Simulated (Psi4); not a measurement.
**Single-point calculation, with input and output: TiBrClF2**

System: TiBrClF2, SMILES [F][Ti]([F])([Cl])[Br].
Method: HF/def2-TZVPP, RHF (Psi4 1.11).

The geometry comes from this level: PBE0-D4/def2-TZVP.

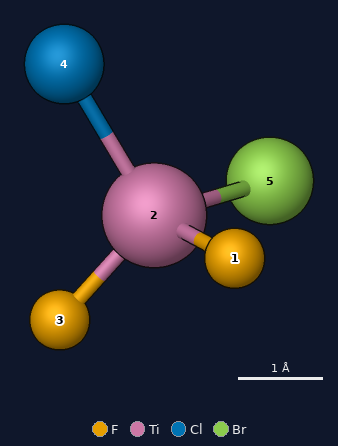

*The input geometry (ball-and-stick view, seen at a tilt; atoms are numbered from 1 in the order of the input). Sticks mark near contacts.*

**Input (calc.in)**
```
memory 1600 MB

molecule molecule1 {
  0 1
  F     -0.057300    -0.294300     1.771900
  Ti     0.065800    -0.100000     0.054100
  F      1.426000    -1.003300    -0.527100
  Cl    -1.746200    -0.827100    -0.890900
  Br     0.361500     2.151000    -0.449400
  symmetry c1
}

set basis def2-TZVPP
set scf_type df
set level_shift 0.5

E, wfn = energy('hf', return_wfn=True)
print_variables()
```

Hardware: 1 thread of Intel Xeon (Sapphire Rapids), 16 GiB of memory available, shared host.

Run as:
```bash
psi4 calc.in calc.out -n 1
```

**Output**
```
Psi4 1.11 release

   => Loading Basis Set <=

    Name: DEF2-TZVPP
    Role: ORBITAL
    Keyword: BASIS

         ---------------------------------------------------------
                                   SCF
                              RHF Reference
                        1 Threads,   1525 MiB Core
         ---------------------------------------------------------

  ==> Geometry <==

    Molecular point group: c1
    Full point group: C1

    Geometry (in Angstrom), charge = 0, multiplicity = 1:

       Center              X                  Y                   Z               Mass
    ------------   -----------------  -----------------  -----------------  -----------------
         F           -0.040408093012    -0.851685795132     1.973952065046    18.998403162730
         TI           0.082691906988    -0.657385795132     0.256152065046    47.947941980000
         F            1.442891906988    -1.560685795132    -0.325047934954    18.998403162730
         CL          -1.729308093012    -1.384485795132    -0.688847934954    34.968852682000
         BR           0.378391906988     1.593614204868    -0.247347934954    78.918337600000

  Running in c1 symmetry.

  Rotational constants: A =      0.07591  B =      0.03677  C =      0.03188 [cm^-1]
  Rotational constants: A =   2275.59374  B =   1102.45926  C =    955.83018 [MHz]
  Nuclear repulsion =  638.957028969126668

  Charge       = 0
  Multiplicity = 1
  Electrons    = 92
  Nalpha       = 46
  Nbeta        = 46

  ==> Algorithm <==

  SCF Algorithm Type is DF.
  DIIS enabled.
  MOM disabled.
  Fractional occupation disabled.
  Guess Type is SAD.
  Energy threshold   = 1.00e-06
  Density threshold  = 1.00e-06
  Integral threshold = 1.00e-12

  ==> Primary Basis <==

  Basis Set: DEF2-TZVPP
    Blend: DEF2-TZVPP
    Number of shells: 70
    Number of basis functions: 216
    Number of Cartesian functions: 255
    Spherical Harmonics?: true
    Max angular momentum: 4

   => Loading Basis Set <=

    Name: (DEF2-TZVPP AUX)
    Role: JKFIT
    Keyword: DF_BASIS_SCF

  ==> Integral Setup <==

  DFHelper Memory: AOs need 0.279 GiB; user supplied 1.118 GiB.
  SCF_SUBTYPE=INCORE selected. In-core MEM_DF algorithm will be used.
  Using in-core AOs.

  ==> MemDFJK: Density-Fitted J/K Matrices <==

    J tasked:                   Yes
    K tasked:                   Yes
    wK tasked:                   No
    Memory [MiB]:              1144
    Algorithm:                 Core
    Schwarz Cutoff:           1E-12
    Mask sparsity (%):       7.8275
    Fitting Condition:        1E-10

   => Auxiliary Basis Set <=

  Basis Set: (DEF2-TZVPP AUX)
    Blend: DEF2-UNIVERSAL-JKFIT
    Number of shells: 206
    Number of basis functions: 812
    Number of Cartesian functions: 1089
    Spherical Harmonics?: true
    Max angular momentum: 6

  Minimum eigenvalue in the overlap matrix is 1.4878014880E-03.
  Reciprocal condition number of the overlap matrix is 3.2777503750E-04.
    Using symmetric orthogonalization.

  ==> Pre-Iterations <==

  SCF Guess: Superposition of Atomic Densities via on-the-fly atomic UHF (no occupation information).

   -------------------------
    Irrep   Nso     Nmo
   -------------------------
     A        216     216
   -------------------------
    Total     216     216
   -------------------------

  ==> Iterations <==

                           Total Energy        Delta E     RMS |[F,P]|

   @DF-RHF iter SAD: -4076.43437593433282   -4.07643e+03   0.00000e+00
   @DF-RHF iter   1: -4079.07308619885998   -2.63871e+00   6.90495e-03 ADIIS/DIIS
   @DF-RHF iter   2: -4078.68762787491596    3.85458e-01   8.06027e-03 ADIIS/DIIS
   @DF-RHF iter   3: -4079.53629757221597   -8.48670e-01   1.45320e-03 ADIIS/DIIS
   @DF-RHF iter   4: -4079.56941229633640   -3.31147e-02   1.86554e-04 ADIIS/DIIS
   @DF-RHF iter   5: -4079.57053932134022   -1.12703e-03   7.08443e-05 DIIS
   @DF-RHF iter   6: -4079.57071961446945   -1.80293e-04   2.82694e-05 DIIS
   @DF-RHF iter   7: -4079.57079454372570   -7.49293e-05   1.20637e-05 DIIS
   @DF-RHF iter   8: -4079.57080584057348   -1.12968e-05   4.52057e-06 DIIS
   @DF-RHF iter   9: -4079.57080742743028   -1.58686e-06   1.55122e-06 DIIS
   @DF-RHF iter  10: -4079.57080759684095   -1.69411e-07   4.10246e-07 DIIS
  Energy and wave function converged.

  ==> Post-Iterations <==

    Orbital Energies [Eh]
    ---------------------

    Doubly Occupied:

       1A   -490.040473     2A   -183.540520     3A   -104.855210
       4A    -65.183489     5A    -58.537886     6A    -58.537701
       7A    -58.537674     8A    -26.322832     9A    -26.322815
      10A    -21.739609    11A    -18.103980    12A    -18.103553
      13A    -18.103343    14A    -10.585572    15A     -9.857122
      16A     -8.051851    17A     -8.051168    18A     -8.051137
      19A     -7.466274    20A     -7.464182    21A     -7.464067
      22A     -3.207539    23A     -3.206421    24A     -3.206272
      25A     -3.203952    26A     -3.203951    27A     -3.130730
      28A     -2.060524    29A     -2.050674    30A     -2.040098
      31A     -1.585116    32A     -1.574335    33A     -1.106743
      34A     -1.024350    35A     -0.717633    36A     -0.716258
      37A     -0.696798    38A     -0.689793    39A     -0.685998
      40A     -0.668445    41A     -0.556308    42A     -0.513119
      43A     -0.511379    44A     -0.503408    45A     -0.456728
      46A     -0.451101

    Virtual:

      47A      0.014113    48A      0.026103    49A      0.028565
      50A      0.058160    51A      0.062744    52A      0.066837
      53A      0.150080    54A      0.155299    55A      0.159248
      56A      0.185892    57A      0.191141    58A      0.196930
      59A      0.206154    60A      0.206582    61A      0.268808
      62A      0.321489    63A      0.349784    64A      0.364760
      65A      0.401310    66A      0.405624    67A      0.435169
      68A      0.445549    69A      0.456583    70A      0.473231
      71A      0.511613    72A      0.524987    73A      0.558675
      74A      0.563313    75A      0.595253    76A      0.607620
      77A      0.645685    78A      0.680762    79A      0.703882
      80A      0.704781    81A      0.740124    82A      0.760319
      83A      0.777122    84A      0.807256    85A      0.816648
      86A      0.818614    87A      0.848644    88A      0.869322
      89A      0.872159    90A      0.950629    91A      0.964245
      92A      1.048529    93A      1.097304    94A      1.116419
      95A      1.131860    96A      1.174291    97A      1.205730
      98A      1.229798    99A      1.239456   100A      1.305411
     101A      1.406393   102A      1.425318   103A      1.554868
     104A      1.578098   105A      1.581379   106A      1.605236
     107A      1.607660   108A      1.633524   109A      1.680891
     110A      1.752402   111A      1.762351   112A      1.789804
     113A      1.797181   114A      1.816874   115A      1.818468
     116A      1.931171   117A      1.935329   118A      1.965392
     119A      1.977790   120A      1.995346   121A      2.071596
     122A      2.086459   123A      2.088890   124A      2.112251
     125A      2.123372   126A      2.146153   127A      2.176700
     128A      2.184869   129A      2.217666   130A      2.222838
     131A      2.270796   132A      2.341093   133A      2.350268
     134A      2.372951   135A      2.378317   136A      2.387652
     137A      2.395293   138A      2.446194   139A      2.513910
     140A      2.521715   141A      2.536695   142A      2.551793
     143A      2.604237   144A      2.612147   145A      2.655369
     146A      2.667854   147A      2.691303   148A      2.739380
     149A      2.997891   150A      3.021365   151A      3.029335
     152A      3.108363   153A      3.118833   154A      3.195755
     155A      3.211757   156A      3.234817   157A      3.273332
     158A      3.341268   159A      3.357785   160A      3.366482
     161A      3.406973   162A      3.425662   163A      3.500228
     164A      3.515787   165A      3.526564   166A      3.611228
     167A      3.813893   168A      3.855128   169A      3.936237
     170A      3.944289   171A      4.019628   172A      4.247134
     173A      4.372103   174A      4.446436   175A      4.457637
     176A      4.561054   177A      4.571176   178A      4.753315
     179A      4.836230   180A      4.935908   181A      7.361729
     182A      7.362834   183A      7.364510   184A      7.368615
     185A      7.387382   186A      7.404778   187A      7.406728
     188A      7.414003   189A      7.501470   190A      7.514586
     191A      7.516114   192A      7.541631   193A      7.651294
     194A      7.660813   195A      8.090037   196A      8.649202
     197A      8.650507   198A      8.750697   199A      8.762162
     200A      8.830482   201A      8.898207   202A      8.911648
     203A      8.931732   204A      8.934633   205A      9.217705
     206A      9.258709   207A      9.262131   208A      9.310385
     209A      9.400136   210A      9.582035   211A     11.530075
     212A     11.541468   213A     12.004506   214A     25.754736
     215A     58.789669   216A     58.852872

    Final Occupation by Irrep:
              A
    DOCC [    46 ]
    NA   [    46 ]
    NB   [    46 ]

  @DF-RHF Final Energy: -4079.57080759684095

   => Energetics <=

    Nuclear Repulsion Energy =            638.9570289691266680
    One-Electron Energy =               -6931.6794836566923550
    Two-Electron Energy =                2213.1516470907249641
    Total Energy =                      -4079.5708075968409503

Computation Completed

Properties will be evaluated at   0.000000,   0.000000,   0.000000 [a0]

Properties computed using the SCF density matrix

 Multipole Moments:

 ------------------------------------------------------------------------------------
     Multipole            Electronic (a.u.)      Nuclear  (a.u.)        Total (a.u.)
 ------------------------------------------------------------------------------------

 L = 1.  Multiply by 2.5417464519 to convert [e a0] to [Debye]
 Dipole X            :          3.1508968           -3.2369961           -0.0860993
 Dipole Y            :          7.5182180           -7.4334137            0.0848042
 Dipole Z            :         -0.2853671            0.2038825           -0.0814845
 Magnitude           :                                                    0.1457552

 ------------------------------------------------------------------------------------

	total time  =          5 seconds =       0.08 minutes

  Variable Map:
  ----------------------------------------------------------------------------
  "CURRENT ENERGY"           =>   -4079.570807596841
  "CURRENT REFERENCE ENERGY" =>   -4079.570807596841
  "DD SOLVATION ENERGY"      =>       0.000000000000
  "HF KINETIC ENERGY"        =>    4079.512487693940
  "HF POTENTIAL ENERGY"      =>   -8159.083295290781
  "HF TOTAL ENERGY"          =>   -4079.570807596841
  "HF VIRIAL RATIO"          =>       2.000014295802
  "NUCLEAR REPULSION ENERGY" =>     638.957028969127
  "ONE-ELECTRON ENERGY"      =>   -6931.679483656692
  "PCM POLARIZATION ENERGY"  =>       0.000000000000
  "PE ENERGY"                =>       0.000000000000
  "SCF ITERATION ENERGY"     =>   -4079.570807596841
  "SCF ITERATIONS"           =>      10.000000000000
  "SCF TOTAL ENERGY"         =>   -4079.570807596841
  "TWO-ELECTRON ENERGY"      =>    2213.151647090725

  Array Variable Map:
  ----------------------------------------------------------------------------
  "CURRENT DIPOLE"           =>      -0.086099327077 ... -0.081484549695 1 by 3
  "SCF DIPOLE"               =>      -0.086099327077 ... -0.081484549695 1 by 3
  "SCF TOTAL ENERGIES"       =>   -4076.434375934333 ... -4079.570807596841 1 by 11

    Psi4 run time: 0:00:05.56
```

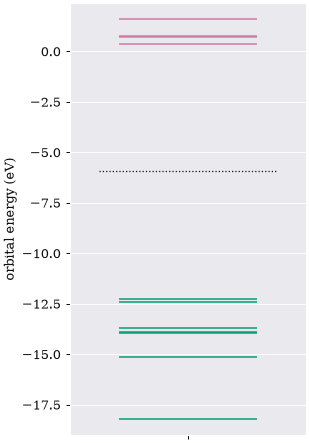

*Orbital energies near the frontier; the dotted line parts filled from empty levels, and levels within 0.02 eV of each other stand side by side.*

Highest filled −12.28 eV, lowest empty 0.38 eV, 12.66 eV apart.

**Key numbers**

- outcome: converged
- total energy: −4079.570808 hartree
- basis functions: 216
- HOMO: −12.28 eV
- LUMO: 0.38 eV
- dipole moment: 0.37 D
- wall time: 6.6 s
- peak memory: 0.59 GiB
